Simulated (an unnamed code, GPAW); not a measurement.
# 1T-MnS2 under 1T-ZrO2, AA' in an electric field

Aim: the dipole that a field along the normal induces in 1T-MnS2 under 1T-ZrO2, AA'.

Main program and level: GPAW 26.7.0 and the unnamed code; unnamed-code plane waves; layer without images along its normal, relaxation of atoms and in-plane cell, with D3(BJ) dispersion, in the first sound run; inputs show where later runs differ.

### 1. Starting point

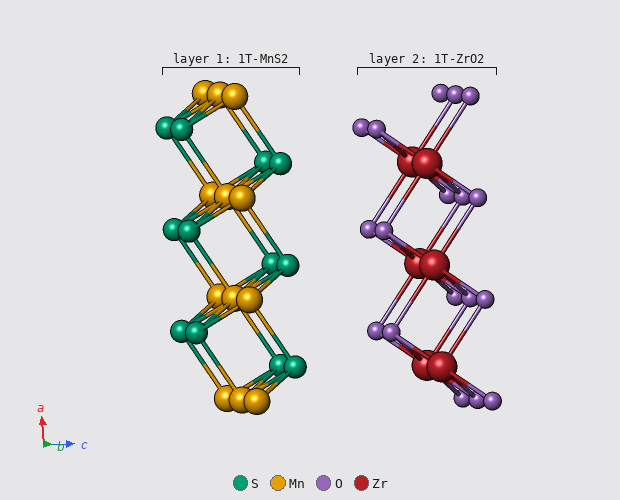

The cell as given, from the side, with the c axis across the page (sulfur teal, manganese orange, oxygen purple, zirconium red). 3×2×1 cells are drawn. Bonds to atoms that aren't drawn are left out. Some periodic images of atoms are drawn too.

The cell holds 6 atoms: 2 S, 1 Mn, 2 O and 1 Zr. Its edges and angles: a = 3.298 Å, b = 3.298 Å, c = 24.024 Å, α = 90.0°, β = 90.0°, γ = 120.0°. Regions: layer 1: 1T-MnS2, 3 atoms (2 S and 1 Mn); layer 2: 1T-ZrO2, 3 atoms (2 O and 1 Zr). Vacuum lies along c.

### 2. Relaxation

The atoms are relaxed first, since the surface dipole, and with it the work function, follows the positions of the outer layers.

input.yaml reads:

```yaml
crystal:
  lattice:
    - [3.2979265, 0.0, 0.0]
    - [-1.64896325, 2.8560881288, 0.0]
    - [0.0, 0.0, 24.0239897592]
  atoms:
    - { symbol: S, position: [0.6666666667, 0.3333333333, 0.3330004749] }
    - { symbol: Mn, position: [0.0, 0.0, 0.3872719802], spin: 4.0 }
    - { symbol: S, position: [0.3333333333, 0.6666666667, 0.4415434856] }
    - { symbol: O, position: [0.6666666667, 0.3333333333, 0.5643374107] }
    - { symbol: Zr, position: [0.3333333333, 0.6666666667, 0.6156684679] }
    - { symbol: O, position: [0.0, 0.0, 0.6669995251] }
  periodic: [true, true, false]
magnetization:
  spin_polarized: true
kpoints:
  mp_grid: { grid: [12, 12, 1] }
hamiltonian:
  xc: pbe
  dispersion: d3bj
scf:
  occupations: { method: fermi_dirac, width: 0.05 }
relax:
  f_tol: 0.01
  max_steps: 90
  cell: {}
```

Launch:

```console
$ dft run input.yaml --threads 4 --pin off --max-ram 8192MiB --backend cpu --events-out ev --progress --plain --runs-dir out
```

Numbers of over 12 decimals in the logs are rounded to 6 here.

Output:

```text
Warning: crystal.periodic: the lattice vector that does not repeat stood 0.000° off the slab's normal, 24.024 Å along it as the deck builds it. The run solves the slab on a vector along the normal, 39.848 Å long, with every atom where it was (on the deck's vector they left 16.00 Å outside them, and the widest stretch free of ions among them is 2.95 Å). A fractional position that the run reports is one of the run's ce [...]
crystal.periodic: the lattice vector that does not repeat stood 0.000° off the slab's normal, 24.024 Å along it as the deck builds it. The run solves the slab on a vector along the normal, 39.848 Å long, with every atom where it was (on the deck's vector they left 16.00 Å outside them, and the widest stretch free of ions among them is 2.95 Å). A fractional position that the run reports is one of the run's cell, which [...]
Engine: dft, x86_64-unknown-linux-gnu
Pseudopotentials: kind: paw
Pseudopotential: S, paw, valence charge 6, recommended cutoff 420 eV (normal), S.paw
Pseudopotential: Mn, paw, valence charge 15, recommended cutoff 420 eV (normal), Mn.paw
Pseudopotential: O, paw, valence charge 6, recommended cutoff 420 eV (normal), O.paw
Pseudopotential: Zr, paw, valence charge 12, recommended cutoff 420 eV (normal), Zr.paw
Functional definition: PBE
  parameter kappa = 0.804
  parameter beta = 0.066725
  exchange = pbe_x(kappa = kappa, mu = beta*pi^2/3)
  correlation = pbe_c(beta = beta)
Crystal: 6 atoms, lattice volume = 375.335 Å³
Basis set: ecut = 420 eV, 7477 PW (Γ), exchange–correlation on 48×48×540 points (8 copies of the dense FFT grid, shifted against one another)
Bands: 34, of which v1, the nominal top of the filled ones, is band 26 counted from 1 (25 counted from 0)
Symmetry: 6 space group operations
Space group: P3m1 (ITA 156), of the structure as read, at distance tolerance 7.2e-5 Å
Magnetic group: BNS 156.49 (UNI 1279), of the structure as read, at distance tolerance 7.2e-5 Å
k-points: 19 of 144 (time reversal used)
Non-local potential: S, projectors of the file, l = 0: 2, l = 1: 2, l = 2: 2
Non-local potential: Mn, projectors of the file, l = 0: 3, l = 1: 2, l = 2: 3, l = 3: 1
Non-local potential: O, projectors of the file, l = 0: 2, l = 1: 2, l = 2: 1
Non-local potential: Zr, projectors of the file, l = 0: 3, l = 1: 2, l = 2: 2, l = 3: 2
PAW form: soft (Blöchl's): semilocal exchange-correlation on the pseudo side does not see the compensation charge
PAW one-centre angular grid: S, 110 points (default); XC on 64 Gauss nodes
PAW one-centre angular grid: Mn, 590 points (default); XC on 64 Gauss nodes
PAW one-centre angular grid: O, 110 points (default); XC on 64 Gauss nodes
PAW one-centre angular grid: Zr, 590 points (default); XC on 64 Gauss nodes
Starting moments: Σ|m| = 4 μB on 1 of 6 sites
Initial wavefunctions: pseudopotential atomic-orbital guess
Functional: x = pbe(κ = 0.804, μ = 0.219515), c = pbe(β = 0.066725)
SCF iter   1: F=—  HF=-11032.090850 eV  |F-HF|=—  |Δ(HF+E_count)|=         —  Δρ=3.63e-2 (↑3.63e-2 ↓3.07e-2)  dr2=1.83e1  dr2_m=4.67e-1  M=3.000 μB ∫|m|=3.619 μB  β_m=0.30  ethr=3.10e-3  ⟨swp⟩=17.3  Hψ=10043  notcnv=0
Mixer restart at iter 1: flushing history
preconditioner: auto → Resta (q_TF=auto, 1.956 Å⁻¹)  ε∞=2.2  [insulator: Δε(μ)=0.757 eV  Ē_g=10.261 eV  σ=0.050 eV  W_gap=1.00  n_scr=24 (ndim 8)  ℏωp=11.3 eV  f_vac=0.710  D(μ)=0.00/eV (n_scr^D=0)  ε∞_Penn≈2.2  vacuum switching on, ρ_ref=7.6e-3 e/Å³]
spin=Collinear: Resta preconditioning applied to the charge; magnetization (m = ρ↑ − ρ↓) channel mixes plain (no charge-response kernel on spin).
SCF iter   2: F=—  HF=-11027.550070 eV  |F-HF|=—  |Δ(HF+E_count)|=    4.54e0  Δρ=1.20e-2 (↑1.07e-2 ↓1.20e-2)  dr2=1.05e0  dr2_m=1.48e-1  M=3.001 μB ∫|m|=3.644 μB  β_m=0.31  ethr=3.10e-3  ⟨swp⟩=5.3  Hψ=4128  notcnv=0  defer=53
SCF iter   3: F=—  HF=-11027.714730 eV  |F-HF|=—  |Δ(HF+E_count)|=   1.65e-1  Δρ=8.87e-3 (↑8.16e-3 ↓8.87e-3)  dr2=4.55e-1  dr2_m=1.04e-1  M=2.991 μB ∫|m|=3.542 μB  β_m=0.65  ethr=2.06e-3  ⟨swp⟩=2.9  Hψ=2172  notcnv=0  defer=46
SCF iter   4: F=—  HF=-11028.089085 eV  |F-HF|=—  |Δ(HF+E_count)|=   3.74e-1  Δρ=5.47e-3 (↑2.64e-3 ↓5.47e-3)  dr2=8.93e-1  dr2_m=2.47e-2  M=2.950 μB ∫|m|=3.286 μB  β_m=0.55  ethr=8.92e-4  ⟨swp⟩=4.4  Hψ=3208  notcnv=0  defer=47
SCF iter   5: F=—  HF=-11028.083244 eV  |F-HF|=—  |Δ(HF+E_count)|=   5.84e-3  Δρ=3.48e-3 (↑3.48e-3 ↓3.12e-3)  dr2=2.87e-1  dr2_m=2.69e-2  M=2.947 μB ∫|m|=3.242 μB  β_m=0.55  ethr=8.92e-4  ⟨swp⟩=3.6  Hψ=2302  notcnv=0  defer=72
SCF iter   6: F=—  HF=-11028.089866 eV  |F-HF|=—  |Δ(HF+E_count)|=         —  Δρ=4.43e-3 (↑4.43e-3 ↓2.58e-3)  dr2=2.54e-2  dr2_m=4.04e-2  M=2.933 μB ∫|m|=3.126 μB  β_m=0.55  ethr=5.63e-4  ⟨swp⟩=3.2  Hψ=2078  notcnv=0  defer=67
SCF iter   7: F=—  HF=-11028.080892 eV  |F-HF|=—  |Δ(HF+E_count)|=   8.97e-3  Δρ=1.59e-3 (↑1.33e-3 ↓1.59e-3)  dr2=7.16e-3  dr2_m=5.62e-3  M=2.921 μB ∫|m|=3.097 μB  β_m=0.62  ethr=4.98e-5  ⟨swp⟩=3.4  Hψ=3096  notcnv=0  defer=62
SCF iter   8: F=—  HF=-11028.083554 eV  |F-HF|=—  |Δ(HF+E_count)|=   2.66e-3  Δρ=1.47e-3 (↑1.47e-3 ↓1.01e-3)  dr2=3.76e-2  dr2_m=9.61e-4  M=2.919 μB ∫|m|=3.080 μB  β_m=0.48  ethr=1.40e-5  ⟨swp⟩=3.3  Hψ=3253  notcnv=0  defer=53  recentre
SCF iter   9: F=—  HF=-11028.080266 eV  |F-HF|=—  |Δ(HF+E_count)|=   3.29e-3  Δρ=5.11e-4 (↑5.11e-4 ↓4.21e-4)  dr2=3.99e-3  dr2_m=1.32e-4  M=2.917 μB ∫|m|=3.075 μB  β_m=0.45  ethr=1.40e-5  ⟨swp⟩=2.5  Hψ=2447  notcnv=0  defer=53
SCF iter  10: F=—  HF=-11028.080158 eV  |F-HF|=—  |Δ(HF+E_count)|=   1.08e-4  Δρ=1.62e-4 (↑1.62e-4 ↓1.34e-4)  dr2=4.83e-4  dr2_m=1.01e-5  M=2.916 μB ∫|m|=3.073 μB  β_m=0.64  ethr=7.83e-6  ⟨swp⟩=2.9  Hψ=2014  notcnv=0  defer=53
SCF iter  11: F=—  HF=-11028.080232 eV  |F-HF|=—  |Δ(HF+E_count)|=   7.42e-5  Δρ=8.98e-5 (↑8.98e-5 ↓4.34e-5)  dr2=8.28e-5  dr2_m=4.22e-6  M=2.916 μB ∫|m|=3.072 μB  β_m=0.62  ethr=9.48e-7  ⟨swp⟩=3.7  Hψ=2942  notcnv=0  defer=53
SCF iter  12: F=—  HF=-11028.080229 eV  |F-HF|=—  |Δ(HF+E_count)|=   3.05e-6  Δρ=1.44e-5 (↑1.44e-5 ↓1.32e-5)  dr2=3.91e-6  dr2_m=3.02e-7  M=2.916 μB ∫|m|=3.072 μB  β_m=0.71  ethr=1.62e-7  ⟨swp⟩=2.7  Hψ=2153  notcnv=0  defer=53
SCF iter  13: F=—  HF=-11028.080230 eV  |F-HF|=—  |Δ(HF+E_count)|=   5.95e-7  Δρ=1.29e-5 (↑1.29e-5 ↓9.82e-6)  dr2=2.11e-6  dr2_m=1.03e-7  M=2.916 μB ∫|m|=3.071 μB  β_m=0.60  ethr=7.68e-9  ⟨swp⟩=3.6  Hψ=2993  notcnv=0  defer=53
[...]
relax step   4: F+E_penalty+E_count = -11029.25203313 eV  Δ(F+E_penalty+E_count) = -1.223e-2 eV  max|allowed force component| = 1.542e-1 eV/Å  Δτ_max = 0.1909 Å  P = +0.319 N/m  Ω = 369.267 Å³  energy of the carried Pulay correction = +2.510e-3 eV  fix = [c, alpha, beta]  reactions: c +0.000 N/m  (10 SCF iters, dr2 threshold 6.00e-7 eV, accepted)
[...]
relax step   5: F+E_penalty+E_count = -11029.25567581 eV  Δ(F+E_penalty+E_count) = -3.643e-3 eV  max|allowed force component| = 3.830e-2 eV/Å  Δτ_max = 0.1005 Å  P = -0.229 N/m  Ω = 370.645 Å³  energy of the carried Pulay correction = +1.937e-3 eV  fix = [c, alpha, beta]  reactions: c -0.000 N/m  (9 SCF iters, dr2 threshold 6.00e-7 eV, accepted)
[...]
relax step   6: F+E_penalty+E_count = -11029.25677228 eV  Δ(F+E_penalty+E_count) = -1.096e-3 eV  max|allowed force component| = 2.317e-2 eV/Å  Δτ_max = 0.0260 Å  P = +0.049 N/m  Ω = 370.128 Å³  energy of the carried Pulay correction = +2.152e-3 eV  fix = [c, alpha, beta]  reactions: c +0.000 N/m  (9 SCF iters, dr2 threshold 9.17e-8 eV, accepted)
[...]
relax step   7: F+E_penalty+E_count = -11029.25678823 eV  Δ(F+E_penalty+E_count) = -1.595e-5 eV  max|allowed force component| = 1.522e-2 eV/Å  Δτ_max = 0.0081 Å  P = +0.010 N/m  Ω = 370.218 Å³  energy of the carried Pulay correction = +2.115e-3 eV  fix = [c, alpha, beta]  reactions: c +0.000 N/m  (10 SCF iters, dr2 threshold 3.36e-8 eV, accepted)
[...]
relax step   8: F+E_penalty+E_count = -11029.25677871 eV  Δ(F+E_penalty+E_count) = +9.520e-6 eV  max|allowed force component| = 1.488e-3 eV/Å  Δτ_max = 0.0005 Å  P = -0.002 N/m  Ω = 370.261 Å³  energy of the carried Pulay correction = +2.096e-3 eV  fix = [c, alpha, beta]  reactions: c -0.000 N/m  (6 SCF iters, dr2 threshold 1.45e-8 eV, accepted)
Initial wavefunctions: pseudopotential atomic-orbital guess (no wavefunctions were taken with the density)
iter 1 solved again at ethr=1.73e-7 eV; its pass at ethr=3.10e-3 eV (dr2=8.84e-5 eV) is discarded
SCF iter   1: F=—  HF=-11029.254958 eV  |F-HF|=—  |Δ(HF+E_count)|=         —  Δρ=1.88e-5 (↑1.84e-5 ↓1.88e-5)  dr2=8.01e-7  dr2_m=1.32e-8  M=2.865 μB ∫|m|=3.027 μB  β_m=0.65  ethr=1.73e-7  ⟨swp⟩=6.5  Hψ=16720  notcnv=0
spin=Collinear: LDOS preconditioning applied to the charge; magnetization (m = ρ↑ − ρ↓) channel mixes plain (no charge-response kernel on spin).
SCF iter   2: F=—  HF=-11029.254839 eV  |F-HF|=—  |Δ(HF+E_count)|=   1.19e-4  Δρ=9.31e-6 (↑9.31e-6 ↓9.22e-6)  dr2=8.63e-7  dr2_m=3.63e-9  M=2.865 μB ∫|m|=3.027 μB  β_m=0.43  ethr=1.57e-9  ⟨swp⟩=3.5  Hψ=2991  notcnv=0
SCF iter   3: F=—  HF=-11029.254838 eV  |F-HF|=—  |Δ(HF+E_count)|=   8.80e-8  Δρ=5.82e-6 (↑5.82e-6 ↓5.82e-6)  dr2=1.20e-7  dr2_m=2.20e-9  M=2.865 μB ∫|m|=3.027 μB  β_m=0.43  ethr=1.57e-9  ⟨swp⟩=2.2  Hψ=1903  notcnv=0
SCF iter   4: F=—  HF=-11029.254839 eV  |F-HF|=—  |Δ(HF+E_count)|=   1.02e-7  Δρ=2.49e-6 (↑2.45e-6 ↓2.49e-6)  dr2=2.08e-8  dr2_m=5.33e-10  M=2.865 μB ∫|m|=3.027 μB  β_m=0.44  ethr=2.36e-10  ⟨swp⟩=3.1  Hψ=2383  notcnv=0
SCF iter   5: F=—  HF=-11029.254839 eV  |F-HF|=—  |Δ(HF+E_count)|=   3.15e-8  Δρ=8.97e-7 (↑8.89e-7 ↓8.97e-7)  dr2=9.86e-9  dr2_m=1.62e-10  M=2.865 μB ∫|m|=3.027 μB  β_m=0.35  ethr=4.09e-11  ⟨swp⟩=3.0  Hψ=2521  notcnv=0
SCF iter   6: F=—  HF=-11029.254839 eV  |F-HF|=—  |Δ(HF+E_count)|=   7.37e-9  Δρ=2.69e-7 (↑2.69e-7 ↓2.69e-7)  dr2=2.93e-10  dr2_m=8.31e-11  M=2.865 μB ∫|m|=3.027 μB  β_m=0.53  ethr=1.93e-11  ⟨swp⟩=3.1  Hψ=2159  notcnv=0
SCF iter   7: F=—  HF=-11029.254839 eV  |F-HF|=—  |Δ(HF+E_count)|=   6.64e-9  Δρ=7.88e-8 (↑7.88e-8 ↓6.15e-8)  dr2=1.34e-11  dr2_m=1.20e-11  M=2.865 μB ∫|m|=3.027 μB  β_m=0.57  ethr=1.00e-12  ⟨swp⟩=3.4  Hψ=2847  notcnv=0
SCF iter   8: F=-11029.254839 eV  HF=-11029.254839 eV  |F-HF|=1.64e-11  |Δ(HF+E_count)|=  2.96e-10  Δρ=2.27e-8 (↑2.27e-8 ↓1.39e-8)  dr2=1.29e-12  dr2_m=7.07e-13  M=2.865 μB ∫|m|=3.027 μB  ethr=1.00e-12  ⟨swp⟩=8.1  Hψ=7828  notcnv=0
SCF 9 converged in 8 iterations: F = -11029.254839 eV  dr2 = 1.29e-12
relax step   9: F+E_penalty+E_count = -11029.25483860 eV  Δ(F+E_penalty+E_count) = +1.940e-3 eV  max|allowed force component| = 1.539e-3 eV/Å  Δτ_max = 0.0000 Å  P = -0.043 N/m  Ω = 370.261 Å³  fix = [c, alpha, beta]  reactions: c -0.000 N/m  stress off target by 4.33e-2 N/m on what of the cell is left free  SCF on the basis re-selected at this cell (its energy is not comparable with the rows above)  (8 SCF iters)
basis re-selected at this cell: Δ(F+E_penalty+E_count) = +1.940e-3 eV, ΔP = -0.041 N/m vs the last step (what re-selecting the basis moved, of the pressure what is left beyond the Pulay correction that the steps carried, after the strain that the cell walked since its last selection, with what the two solves' SCF thresholds leave and, on support functions, any second-order correction that the steps lacked; it is no m [...]
SCF converged after 8 iterations
Magnetization: 2.8653 μB (26.9327 up, 24.0673 down)
Absolute magnetization: 3.0271 μB (∫|ρ↑−ρ↓|, with the PAW one-centre terms)
Spin contamination: 0.0874 ħ² per cell (⟨S²⟩ above its minimum at these occupations)
Per-site moments (μB) at R_I (Å): [(-0.00634424, 0.957583), (2.636705, 0.954819), (-0.00698848, 0.954819), (0.00194912, 0.873625), (6.245488821938504e-5, 0.873625), (7.11046713792688e-5, 0.875634)]
Free energy (F): -11029.254839 eV
Harris-Foulkes:  -11029.254839 eV  (|F-HF|=1.64e-11)
Internal energy: -11029.246814 eV  (E = F + TS)
E sigma→0 (E₀):  -11029.250826 eV
Entropy (-TS):   -0.008025 eV (-1.337 meV/atom)
Fermi energy:    -5.730446 eV
--- Per-component energies (eV) ---
  E_band       = -1221.200241
  E_kinetic    = 1202.125199
  E_local      = -178682.010115  (includes V_loc(G=0)·N_el)
  E_nonlocal   = 469.350913
  E_hartree    = 88473.248332
  E_xc         = -618.858802
  E_vxc        = -701.736027  (∫ρ·V_xc dr)
  E_paw        = -5767.922975  (= ΣΔE_a)
  E_vpaw       = -455.431793  (= ΣTr[D̂ρ^β])
  E_aug_tail   = 0.004968  (compensation charges beyond the density's cutoff)
  E_ewald      = 83896.082494
  E_disp       = -1.266827  (pairwise vdW)
  E_smearing   = -0.008025  (= −TS)
  E_closure    = 0.000000  (closes the sum)
  Σ components = -11029.254839   (vs F -11029.254839, Δ=0.00e0)
--- Forces (eV/Å), atoms counted from 1 ---
  atom   1  S     -0.00000000     0.00000000    -0.00058226
  atom   2  Mn     0.00000000    -0.00000000     0.00153932
  atom   3  S      0.00000000    -0.00000000    -0.00096421
  atom   4  O      0.00000000    -0.00000000    -0.00009592
  atom   5  Zr     0.00000000    -0.00000000    -0.00019956
  atom   6  O     -0.00000000     0.00000000     0.00030233
  max |Σ_I F_I| component: 3.09e-7 eV/Å
--- 2D stress c σ (N/m, compression-positive) ---
       -0.043259       0.000000       0.000000
        0.000000      -0.043259      -0.000000
        0.000000      -0.000000      -0.000000
  P = ½ c Tr σ = -0.0433 N/m
--- Relaxed structure (8 steps of the walk, 8 accepted, 1 SCFs on fresh bases) ---
  F+E_penalty+E_count = -11029.25483860 eV   max|allowed force component| = 1.539e-3 eV/Å   (the final SCF, on the basis selected at the relaxed cell)
  cell:  # Å, volume = 370.2614 Å³
    - [3.275561, -1.65535372984542e-18, 0]
    - [-1.637781, 2.836719, 0]
    - [0, 0, 39.847980]
  atoms:
    - { symbol: S, position: [0.666667, 0.333333, 0.205196] }
    - { symbol: Mn, position: [4.91794335820549e-18, 0, 0.238982] }
    - { symbol: S, position: [0.333333, 0.666667, 0.272477] }
    - { symbol: O, position: [0.666667, 0.333333, 0.341763] }
    - { symbol: Zr, position: [0.333333, 0.666667, 0.365689] }
    - { symbol: O, position: [-1.0949068647262662e-17, 0, 0.389885] }
```

The job ended after 64 s (4 threads of Intel Xeon 6975P-C (Granite Rapids), shared host; peak memory 1 GiB; 4.1 min of CPU time).

Relaxation path:

| step | energy less that of the first step (eV) | largest force component (eV/Å) | volume (Å³) |
| --- | --- | --- | --- |
| 1 | 0.0000 | 3.7614 | 375.33 |
| 2 | -1.0364 | 1.2831 | 373.26 |
| 3 | -1.1596 | 0.3968 | 365.94 |
| 4 | -1.1718 | 0.1542 | 369.27 |
| 5 | -1.1754 | 0.0383 | 370.64 |
| 6 | -1.1765 | 0.0232 | 370.13 |
| 7 | -1.1766 | 0.0152 | 370.22 |
| 8 | -1.1766 | 0.0015 | 370.26 |
| 9* | -1.1746 | 0.0015 | 370.26 |

Relaxation steps marked * repeat the geometry before them on a plane-wave basis chosen anew for their cell, so energy and pressure can jump there.

Forces are held to the 6 operations that the run works with; a distortion that breaks them can't arise in this run.

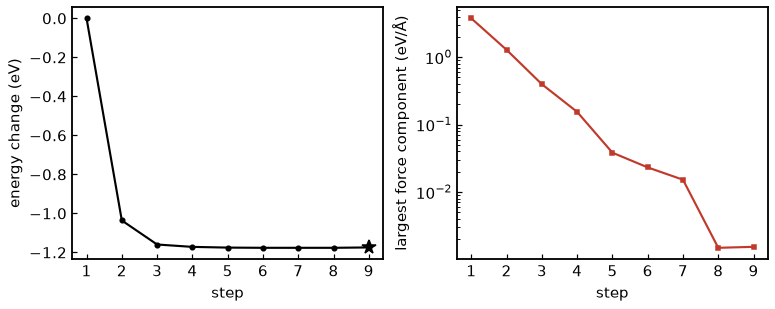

Energy and largest force along the relaxation. Stars mark steps on a basis chosen anew.

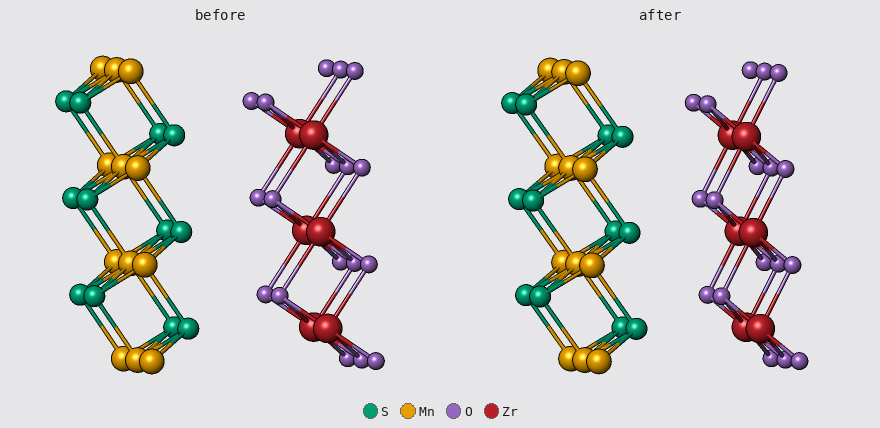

Before and after, at one scale. Bonds to atoms that aren't drawn are left out.

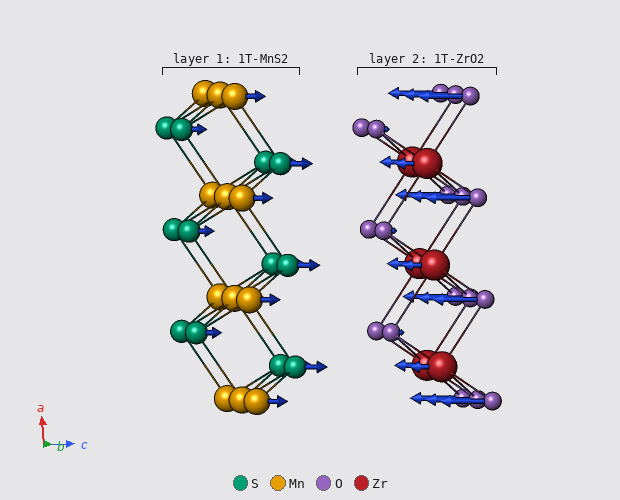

Displacements in the relaxation, exaggerated, measured against the changing cell; the longest in the cell stands for 0.49 Å. Bonds to atoms that aren't drawn are left out. 3×2×1 cells are drawn. Some periodic images of atoms are drawn too.

| cell as run | before | after | change |
| --- | --- | --- | --- |
| a (Å) | 3.298 | 3.276 | -0.7 % |
| b (Å) | 3.298 | 3.276 | -0.7 % |

The atoms that moved most (Å, along periodic axes as changes of fractional coordinates times the final cell, across vacuum about the mean position):

| atom | dx | dy | dz | length |
| --- | --- | --- | --- | --- |
| O6 | 0.000 | 0.000 | -0.488 | 0.488 |
| S3 | 0.000 | 0.000 | 0.250 | 0.250 |
| Mn2 | 0.000 | 0.000 | 0.219 | 0.219 |
| Zr5 | 0.000 | 0.000 | -0.219 | 0.219 |
| S1 | 0.000 | 0.000 | 0.177 | 0.177 |
| O4 | 0.000 | 0.000 | 0.061 | 0.061 |

Final coordinates:

```xyz
6
Lattice="3.2756 0.0000 0.0000 -1.6378 2.8367 0.0000 0.0000 0.0000 39.8480" Properties=species:S:1:pos:R:3
S     1.6378    0.9456    8.1766
Mn    0.0000    0.0000    9.5229
S     0.0000    1.8911   10.8577
O     1.6378    0.9456   13.6186
Zr    0.0000    1.8911   14.5720
O     0.0000    0.0000   15.5361
```

Numbers from this step:

* free energy: -11029.2548 eV
* smearing term TS: 0.008025 eV
* magnetization: 2.865 μB
* absolute magnetization: 3.027 μB
* site moments: -0.006344, 2.637, -0.006988, 0.001949, 6.25e-5, 7.11e-5 μB
* symmetry operations: 6

Site moment by atom:

| atom | site moment (μB) |
| --- | --- |
| S1 | -0.01 |
| Mn2 | 2.64 |
| S3 | -0.01 |
| O4 | 0.00 |
| Zr5 | 0.00 |
| O6 | 0.00 |

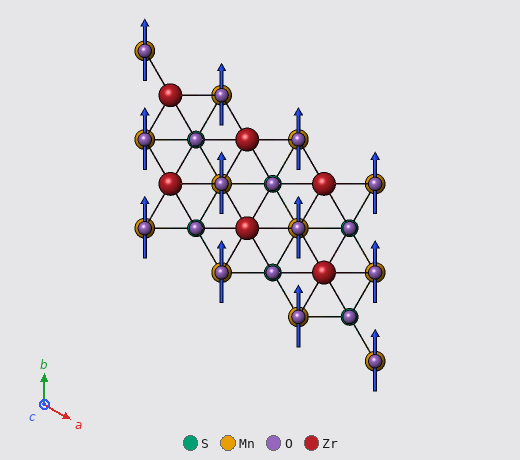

Site moment as arrows, the longest 2.64 μB. Up and down stand for the sign. Arrows give size and sign along the axis of quantisation, drawn up and down the page. Bonds to atoms that aren't drawn are left out. 3×2×1 cells are drawn. Some periodic images of atoms are drawn too.

The relaxation lowered the energy of the cell by 1.17 eV.

(Continued in part 2 of 3.)

[Logs are printed without paths, hosts, clocks, repeated set-up lines and the standing remarks that a program may print on its own settings, such as how far it seeks lower states.]

[Hosts, paths, dates, database ids (printed as entryN), source tags and the programs' standing remarks are cut or masked in the printed files.]
